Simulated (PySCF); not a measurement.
## Geometry relaxation, with input and output: AlCl₃F (charge −1)

The run: geometry relaxation of AlCl₃F, charge −1. Method and program: PBE0-D3(BJ)/def2-SVPD geometry optimisation, gas phase (PySCF 2.14.0).

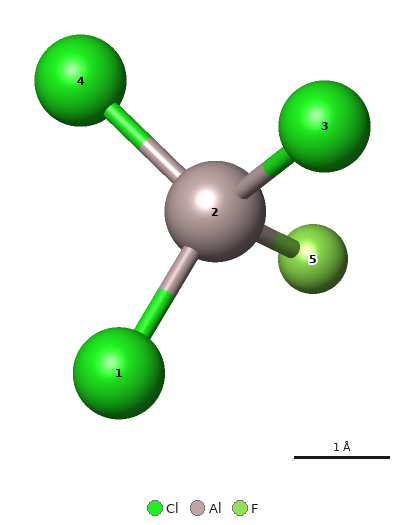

Fig. 1: The input geometry (ball-and-stick view, seen at a tilt; atoms are numbered from 1 in the order of the input). Sticks mark near contacts. Bond lengths as drawn: Al–Cl 2.11 to 2.13 Å and Al–F 1.69 Å.

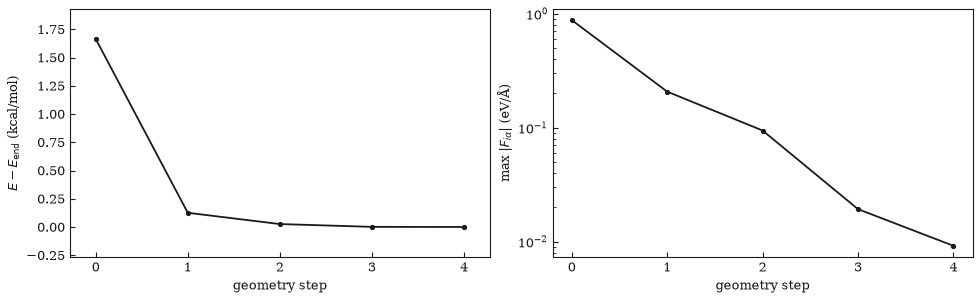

Fig. 2: Progress of the relaxation, step by step (steps are counted from 0).

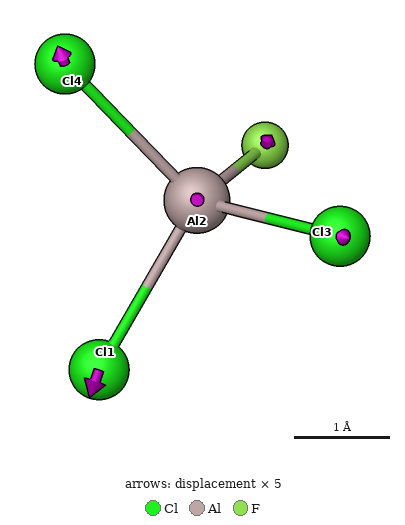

Fig. 3: The starting structure with the displacements as pink arrows, magnified 5 times (ball-and-stick view, seen at a tilt). The two geometries are laid on each other by the best rigid fit. The atom that moves furthest after the best rigid fit is Cl1 (0.065 Å). Largest moves by element: Cl 0.065 Å, F 0.033 Å, Al 0.024 Å. Among the contacts that change: Cl1–Al2 2.112 → 2.175 Å, Al2–Cl4 2.123 → 2.174 Å, Al2–Cl3 2.126 → 2.174 Å, Al2–F5 1.692 → 1.700 Å. Over 4 geometry steps the energy falls by 1.67 kcal/mol. The largest force component goes from 0.88 to 0.0092 eV/Å. (Atoms are counted from 1 in the order of the input.)

The input and output of the run follow.

## The input
```
{"job": {"xc": "PBE0", "basis": "def2-SVPD", "d3": "d3bj", "grid": 2, "kind": "geom", "shake": 0.01}, "charge": -1, "multiplicity": 1, "parts": [{"atoms": "0-3", "charge": 0, "multiplicity": 1}, {"atoms": "4-4", "charge": -1, "multiplicity": 1}]}
Cl     1.091019    -0.067737    -1.664291
Al     0.119943    -0.545290     0.149147
Cl    -1.985865    -0.613078    -0.134392
Cl     0.631638     0.902746     1.614512
F      0.668981    -2.065548     0.650851
```

The first line tells a small driver script what to run in PySCF; the rest is the geometry in Å.

Run as:
```bash
OMP_NUM_THREADS=1 python <driver script> task.json out
```

## Output
```
step   0  E = -1722.06169503  max force = 0.017148
step   1  E = -1722.06414815  max force = 0.004037
step   2  E = -1722.06430710  max force = 0.001841
step   3  E = -1722.06434670  max force = 0.000375
step   4  E = -1722.06434848  max force = 0.000178
optimisation converged
```

## Trajectory as extended XYZ (Å, eV, eV/Å), 5 frames, from step=0 to step=4
```
5
Properties=species:S:1:pos:R:3:forces:R:3 step=0 energy=-46859.68553
Cl    1.0910   -0.0677   -1.6643    0.4187   0.2462  -0.8818
Al    0.1199   -0.5453    0.1492    0.1075  -0.4910   0.2412
Cl   -1.9859   -0.6131   -0.1344   -0.7375  -0.0074  -0.0856
Cl    0.6316    0.9028    1.6145    0.1424   0.5567   0.5804
F     0.6690   -2.0655    0.6509    0.0690  -0.3046   0.1458
5
Properties=species:S:1:pos:R:3:forces:R:3 step=1 energy=-46859.75229
Cl    1.1197   -0.0896   -1.7159   -0.0838  -0.0625   0.1781
Al    0.1422   -0.6046    0.1758   -0.0594   0.1464  -0.0407
Cl   -2.0276   -0.6499   -0.1251    0.2076  -0.0081   0.0292
Cl    0.6282    0.9148    1.6778   -0.0490  -0.1464  -0.1398
F     0.6808   -2.1279    0.7106   -0.0154   0.0706  -0.0268
5
Properties=species:S:1:pos:R:3:forces:R:3 step=2 energy=-46859.75661
Cl    1.1175   -0.0930   -1.7086   -0.0340  -0.0310   0.0778
Al    0.1409   -0.6014    0.1753   -0.0360   0.0946  -0.0289
Cl   -2.0195   -0.6534   -0.1255    0.0884  -0.0085   0.0125
Cl    0.6222    0.9121    1.6715   -0.0237  -0.0625  -0.0596
F     0.6821   -2.1214    0.7105    0.0053   0.0074  -0.0017
5
Properties=species:S:1:pos:R:3:forces:R:3 step=3 energy=-46859.75769
Cl    1.1173   -0.0972   -1.7028    0.0052  -0.0034  -0.0038
Al    0.1396   -0.5977    0.1746   -0.0056   0.0193  -0.0072
Cl   -2.0131   -0.6607   -0.1272   -0.0063  -0.0079  -0.0017
Cl    0.6135    0.9128    1.6657   -0.0044   0.0066   0.0036
F     0.6859   -2.1144    0.7128    0.0112  -0.0145   0.0091
5
Properties=species:S:1:pos:R:3:forces:R:3 step=4 energy=-46859.75774
Cl    1.1187   -0.0985   -1.7023    0.0056  -0.0009  -0.0065
Al    0.1395   -0.5968    0.1745    0.0001   0.0028  -0.0013
Cl   -2.0126   -0.6657   -0.1289   -0.0082  -0.0069  -0.0026
Cl    0.6088    0.9159    1.6645   -0.0045   0.0092   0.0042
F     0.6888   -2.1120    0.7154    0.0070  -0.0042   0.0061
```

## Key numbers

| quantity | value |
| --- | --- |
| outcome | converged |
| total energy | −1722.064348 hartree |
| point group | C3v |
| hardware | 1 CPU thread, shared host |
| wall time | 50 s |
| peak memory | 0.56 GiB |

Hardware used: one thread of AMD EPYC 7571. The machine was shared with other jobs.
